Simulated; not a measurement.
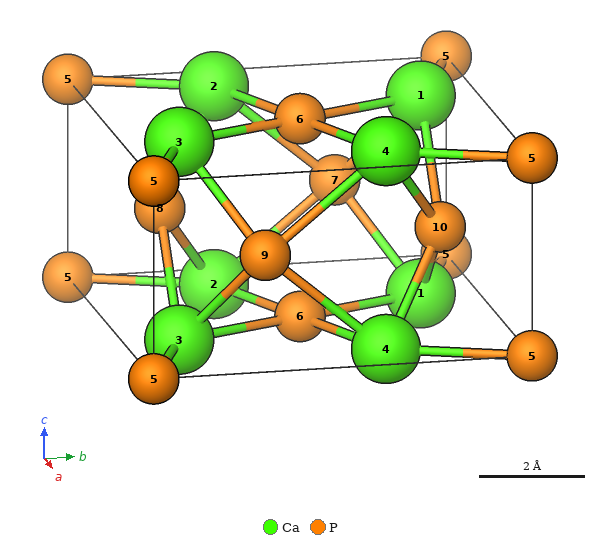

The input geometry (ball-and-stick view of the cell of the calculation, seen slightly off an axis; atoms are numbered from 1 in the order of the input).

Single-point calculation, with input and output: Ca2P3

- system: Ca2P3 (P4/mbm, 10 atoms in the cell)
- method: DFT, PBE, plane waves, PAW, no spin polarisation

The structure was made by swapping elements on the sites of another compound; it need not be a known phase. Figures and captions count atoms from 1; the log counts them from 0 in places.

## Input
```yaml
crystal:
  lattice:
    - [7.4585031426, 0.0, 0.0]
    - [0.0, 7.4585031426, 0.0]
    - [0.0, 0.0, 3.9496645726]
  atoms:
    - { symbol: Ca, position: [0.3525148257, 0.8525148257, 0.0] }
    - { symbol: Ca, position: [0.1474851743, 0.3525148257, 0.0] }
    - { symbol: Ca, position: [0.6474851743, 0.1474851743, 0.0] }
    - { symbol: Ca, position: [0.8525148257, 0.6474851743, 0.0] }
    - { symbol: P, position: [0.0, 0.0, 0.0] }
    - { symbol: P, position: [0.5, 0.5, 0.0] }
    - { symbol: P, position: [0.167271859, 0.667271859, 0.5] }
    - { symbol: P, position: [0.332728141, 0.167271859, 0.5] }
    - { symbol: P, position: [0.832728141, 0.332728141, 0.5] }
    - { symbol: P, position: [0.667271859, 0.832728141, 0.5] }
basis:
  ecutwfc: 420
kpoints:
  mp_grid: { grid: [6, 6, 10] }
hamiltonian:
  xc: pbe
scf:
  occupations: { method: tetrahedron }
output:
  forces: true
  eigenvalues: true
  stress: true
```

Machine: 1 thread of Arm Neoverse V2, 24 GiB of memory available, shared host.

Launch command:
```bash
dft run input.yaml --threads 1 --pin off --max-ram 2560MiB --backend cpu --events-out ev --progress --plain --runs-dir out
```

## Output
```
Warning: output.forces, output.stress, relax.cell or npt_langevin: where a Kohn–Sham band that disperses or a degenerate level is filled in part under the method tetrahedron, the forces or the stress that this run publishes need not agree with its energy (scf.occupations.method in the input reference, under Limitations); prefer a smearing scheme for the forces or the stress
Engine: dft, aarch64-unknown-linux-gnu
Pseudopotentials: kind: paw
Pseudopotential: Ca, paw, valence charge 10, recommended cutoff 420 eV (normal), Ca.paw
Pseudopotential: P, paw, valence charge 5, recommended cutoff 420 eV (normal), P.paw
Functional definition: PBE
  parameter kappa = 0.804
  parameter beta = 0.06672455060314922
  exchange = pbe_x(kappa = kappa, mu = beta*pi^2/3)
  correlation = pbe_c(beta = beta)
Crystal: 10 atoms, lattice volume = 219.717 Å³
Basis set: ecut = 420 eV, 4309 PW (Γ), exchange–correlation on 100×100×54 points (8 copies of the dense FFT grid, shifted against one another)
Bands: 45, of which v1, the nominal top of the filled ones, is band 35 counted from 1 (34 counted from 0)
Symmetry: 16 space group operations
Space group: P4/mbm (ITA 127), of the structure as read, at distance tolerance 6.0e-5 Å
k-points: 60 of 360
Non-local potential: Ca, projectors of the file, l = 0: 3, l = 1: 2, l = 2: 2
Non-local potential: P, projectors of the file, l = 0: 2, l = 1: 2, l = 2: 2
PAW form: soft (Blöchl's): semilocal exchange-correlation on the pseudo side does not see the compensation charge
PAW one-centre angular grid: Ca, 110 points (default); XC on 64 Gauss nodes
PAW one-centre angular grid: P, 110 points (default); XC on 64 Gauss nodes
Initial density: superposition of atomic densities (neutral atoms: chi_scale 0, normalization atom), corrected by the library's trained network
Initial wavefunctions: pseudopotential atomic-orbital guess
Functional: x = pbe(κ = 0.804, μ = 0.2195149727645171), c = pbe(β = 0.06672455060314922)
SCF iter   1: F=—  HF=-11803.598519 eV  |F-HF|=—  |Δ(HF+E_count)|=         —  Δρ=4.57e-3  dr2=7.71e-2  ethr=1.77e-3  ⟨swp⟩=13.1  Hψ=16220  notcnv=0  defer=25
preconditioner: auto → Kerker (q_TF=auto, 2.255 Å⁻¹)  [metal: no gap  n_scr=38 (ndim 8)  ℏωp=15.4 eV  f_vac=0.000]
SCF iter   2: F=—  HF=-11803.584617 eV  |F-HF|=—  |Δ(HF+E_count)|=   1.39e-2  Δρ=2.55e-3  dr2=3.02e-2  ethr=1.10e-4  ⟨swp⟩=2.1  Hψ=3891  notcnv=0  defer=242
SCF iter   3: F=—  HF=-11803.576213 eV  |F-HF|=—  |Δ(HF+E_count)|=   8.40e-3  Δρ=5.52e-4  dr2=1.03e-3  ethr=4.32e-5  ⟨swp⟩=2.2  Hψ=3881  notcnv=0  defer=257
SCF iter   4: F=—  HF=-11803.576114 eV  |F-HF|=—  |Δ(HF+E_count)|=   9.91e-5  Δρ=2.57e-4  dr2=3.51e-4  ethr=1.47e-6  ⟨swp⟩=3.1  Hψ=3768  notcnv=0  defer=257
SCF iter   5: F=—  HF=-11803.576129 eV  |F-HF|=—  |Δ(HF+E_count)|=   1.42e-5  Δρ=9.39e-5  dr2=7.54e-5  ethr=5.02e-7  ⟨swp⟩=2.4  Hψ=3588  notcnv=0  defer=257
SCF iter   6: F=—  HF=-11803.575940 eV  |F-HF|=—  |Δ(HF+E_count)|=   1.89e-4  Δρ=3.29e-5  dr2=2.63e-6  ethr=1.08e-7  ⟨swp⟩=2.7  Hψ=3501  notcnv=0  defer=257
SCF iter   7: F=—  HF=-11803.575944 eV  |F-HF|=—  |Δ(HF+E_count)|=   4.19e-6  Δρ=9.70e-6  dr2=2.61e-7  ethr=3.76e-9  ⟨swp⟩=3.0  Hψ=4139  notcnv=0  defer=257
SCF iter   8: F=-11803.575944 eV  HF=-11803.575944 eV  |F-HF|=4.05e-9  |Δ(HF+E_count)|=   3.75e-8  Δρ=2.33e-6  dr2=1.24e-8  ethr=1.43e-10  ⟨swp⟩=10.4  Hψ=12731  notcnv=0
SCF 1 converged in 8 iterations: F = -11803.575944 eV  dr2 = 1.24e-8
  greatest PAW one-centre occupation: 0.995 electrons in one spin orbital (limit 2), on the Ca atom at site 3 (counted from 0), in its partial waves of l = 0
```

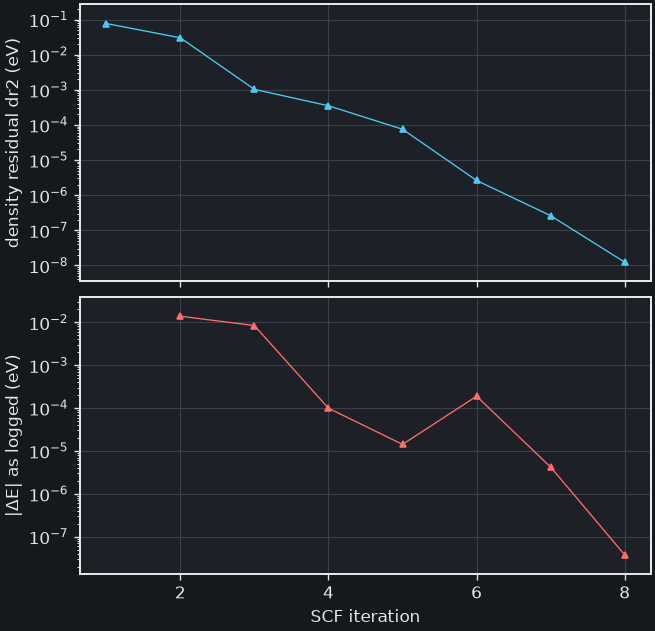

Convergence of the self-consistent field: density residual dr2 and size of the energy change against the SCF iteration. The residual falls at every step.

```
SCF converged after 8 iterations
Stability not checked: this state was not tested for a lower state beside it, because cold or Methfessel-Paxton smearing, or corrected tetrahedra, fill the levels in a way that the test cannot read (fill_not_monotonic; see scf.lower_state_search)
Free energy (F): -11803.575944 eV
Harris-Foulkes:  -11803.575944 eV  (|F-HF|=4.05e-9)
Internal energy: -11803.575100 eV  (E = F + TS)
E sigma→0 (E₀):  -11803.575944 eV
Entropy (-TS):   -0.000844 eV (-0.084 meV/atom)
Fermi energy:    6.845270 eV
--- Per-component energies (eV) ---
  E_band       = -484.187648
  E_kinetic    = 1525.724403
  E_local      = -3333.894066  (includes V_loc(G=0)·N_el)
  E_nonlocal   = 458.514906
  E_hartree    = 1106.277807
  E_xc         = -913.212601
  E_vxc        = -1043.446513  (∫ρ·V_xc dr)
  E_paw        = -6849.562059  (= ΣΔE_a)
  E_vpaw       = -303.642731  (= ΣTr[D̂ρ^β])
  E_aug_tail   = -0.000006  (compensation charges beyond the density's cutoff)
  E_ewald      = -3797.423484
  E_smearing   = -0.000844  (= −TS)
  E_closure    = 0.000000  (closes the sum)
  Σ components = -11803.575944   (vs F -11803.575944, Δ=0.00e0)
--- Forces (eV/Å), atoms counted from 1 ---
  atom   1  Ca     0.00346642     0.00346642     0.00000000
  atom   2  Ca    -0.00346642     0.00346642    -0.00000000
  atom   3  Ca    -0.00346642    -0.00346642    -0.00000000
  atom   4  Ca     0.00346642    -0.00346642     0.00000000
  atom   5  P     -0.00000000     0.00000000     0.00000000
  atom   6  P      0.00000000     0.00000000    -0.00000000
  atom   7  P      0.00152979     0.00152979    -0.00000000
  atom   8  P     -0.00152979     0.00152979    -0.00000000
  atom   9  P     -0.00152979    -0.00152979     0.00000000
  atom  10  P      0.00152979    -0.00152979     0.00000000
  max |Σ_I F_I| component: 2.17e-17 eV/Å
--- Stress (GPa, compression-positive) ---
        0.038619      -0.000000      -0.000000
       -0.000000       0.038619       0.000000
       -0.000000       0.000000      -0.042821
  P = ⅓ Tr σ = 0.0115 GPa (0.115 kbar)
--- Band table (eV; the first three rows and the last of 60) ---
  k-point 0: bands = ["-32.7366", "-32.7282", "-32.6926", "-32.6926", "-14.0948", "-14.0236", "-13.8349", "-13.8349", "-13.8188", "-13.7521", "-13.7330", "-13.7319", "-13.7123", "-13.7123", "-13.7003", "-13.7003", "-3.8057", "-2.4526", "-2.0973", "-2.0973", "-1.9715", "-1.3724", "3.5451", "3.5451", "3.6292", "5.7570", "5.7570", "5.8419", "5.9256", "6.0343", "6.2093", "6.4728", "6.4728", "6.4783", "6.4783", "6.6772", "6.8024", "8.4472", "8.4848", "8.4848", "8.8676", "9.8270", "10.7346", "10.9409", "10.9409"]
  k-point 1: bands = ["-32.7361", "-32.7278", "-32.6922", "-32.6922", "-14.0920", "-14.0221", "-13.8332", "-13.8332", "-13.8176", "-13.7636", "-13.7422", "-13.7311", "-13.7135", "-13.7135", "-13.7070", "-13.7070", "-3.7309", "-2.4156", "-2.0658", "-2.0658", "-1.9681", "-1.3888", "3.6141", "3.6141", "3.7223", "5.3039", "5.5002", "5.5750", "5.5750", "5.8733", "6.1303", "6.1615", "6.1615", "6.7259", "6.8103", "6.8103", "7.4460", "8.0476", "8.3780", "8.3780", "9.2629", "9.9190", "10.9071", "10.9942", "10.9942"]
  k-point 2: bands = ["-32.7348", "-32.7265", "-32.6910", "-32.6910", "-14.0846", "-14.0181", "-13.8288", "-13.8288", "-13.8143", "-13.7936", "-13.7663", "-13.7334", "-13.7334", "-13.7291", "-13.7074", "-13.7074", "-3.5140", "-2.3140", "-1.9803", "-1.9803", "-1.9595", "-1.4571", "3.8068", "3.8068", "3.9821", "4.6151", "4.7046", "5.0399", "5.0399", "5.5108", "5.8911", "6.1616", "6.1616", "6.8615", "6.9389", "6.9389", "7.4992", "8.0909", "8.0909", "8.1244", "9.9007", "10.0430", "10.9742", "10.9742", "11.1304"]
  k-point 59: bands = ["-32.7272", "-32.7272", "-32.6879", "-32.6879", "-14.0356", "-14.0356", "-13.8493", "-13.8493", "-13.8223", "-13.8223", "-13.7933", "-13.7933", "-13.7582", "-13.7582", "-13.7029", "-13.7029", "-2.1483", "-2.1483", "-2.0740", "-2.0740", "-1.8099", "-1.8099", "3.2491", "3.2491", "4.2640", "4.2640", "4.8036", "4.8036", "4.9140", "4.9140", "5.6720", "5.6720", "5.7255", "5.7255", "6.6632", "6.6632", "7.1410", "7.1410", "7.9348", "7.9348", "10.9962", "10.9962", "11.3192", "11.3192", "11.9084"]
```

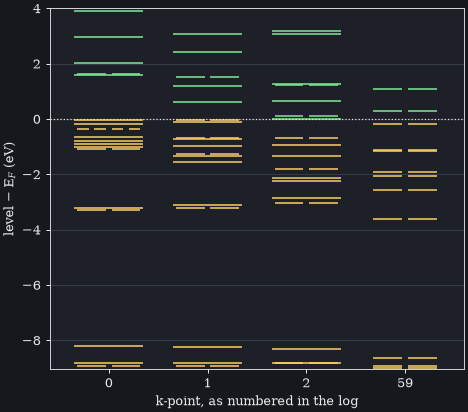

Kohn–Sham levels near the Fermi level (dotted) at the few k-points that the log prints; levels within 0.02 eV of each other stand side by side. The system is metallic on the full mesh.

## Key numbers

```tsv
quantity	value
outcome	converged
space group (tolerance 0.01 Å)	P4/mbm (127)
electrons treated	70
free energy	−11803.5759 eV
Fermi energy	6.845 eV
gap on the k-point mesh	none (metallic)
pressure	0.01 GPa
largest force (length of the vector)	0.005 eV/Å
wall time	35 s
peak memory	0.65 GiB
```

## Notes

Settings chosen away from the usual ones: scf.occupations.width removed; scf.occupations.method set to tetrahedron (from gaussian). The program warns: forces and stress from tetrahedron occupations may miss the slope of the energy.
